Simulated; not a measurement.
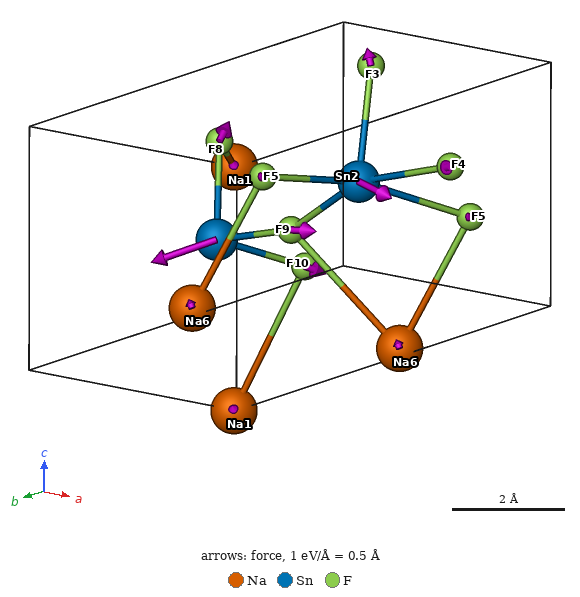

Starting geometry of solid NaSnF3 (built on the cubic perovskite type) with the computed forces as purple arrows. A ball-and-stick model of the cell of the calculation, seen from a free direction.

Case: shaken.

Level of theory: DFT, PBEsol, plane waves, PAW. (plane-wave cutoff 420 eV; k-point mesh 4 × 2 × 4; occupations fermi dirac; smearing width 0.05 eV; no spin polarisation; cell and atoms relaxed; force threshold 0.01 eV/Å; at most 120 steps)

Question: Is this structure relaxed? If not, where do the atoms go?

Answer: It isn't relaxed: the largest force vector, on a Sn atom, is 2.55 eV/Å. The final displacements have little in common with the starting forces (cosine between the two patterns 0.16). The largest moves relative to the cell, 1.59 Å, are those of F atoms. By element the largest moves are F 1.59 Å, Na 0.76 Å, Sn 0.58 Å. The volume changes by −12.0 %, with a 4.613 → 4.408 Å (−4.4 %), b 9.203 → 8.737 Å (−5.1 %), c 4.543 → 4.407 Å (−3.0 %), α 89.6° → 90.0°, β 89.9° → 91.4°, γ 91.7° → 90.0°. Among the contacts that change: F–Sn 2.102 → 3.464 Å, F–Sn 2.098 → 3.397 Å, F–Na 3.533 → 2.275 Å, F–Na 3.158 → 4.357 Å. New near contacts form: F–Na (3.10 → 2.33 Å), F–Na (3.16 → 2.27 Å), F–Na (3.20 → 2.33 Å), F–Na (3.23 → 2.36 Å). Near contacts open: F–Sn (2.10 → 3.40 Å), F–Sn (2.10 → 3.46 Å). Bond angles that change, for instance: F–Sn–F 96.6° → 77.2°, F–Sn–F 163.9° → 144.7°, Sn–F–Sn 163.9° → 144.7°. The space group (tolerance 0.01 Å) goes from P1 (No. 1) to Ama2 (No. 40). Over 24 accepted moves (27 points after the start) the energy falls by 303 meV per atom. The largest force component goes from 1.9 to 0.00051 eV/Å. The pressure goes from 1.95 to −0.01 GPa. The SCF was repeated 3 times at an unchanged geometry on a basis and grid sized afresh for the cell, which shifted the energy by 2.9 meV per atom at most.

The PBEsol relaxation behind this (10 atoms in its input) needed 79 s (wall time) on 2 threads of AMD EPYC 9R45 (Zen 5), with a peak memory of 0.57 GiB. Launch command: `dft run input.yaml --threads 2 --pin off --max-ram 2211MiB --backend cpu --events-out ev --progress --plain --runs-dir out`. The host was shared with other jobs. The program was a development build.
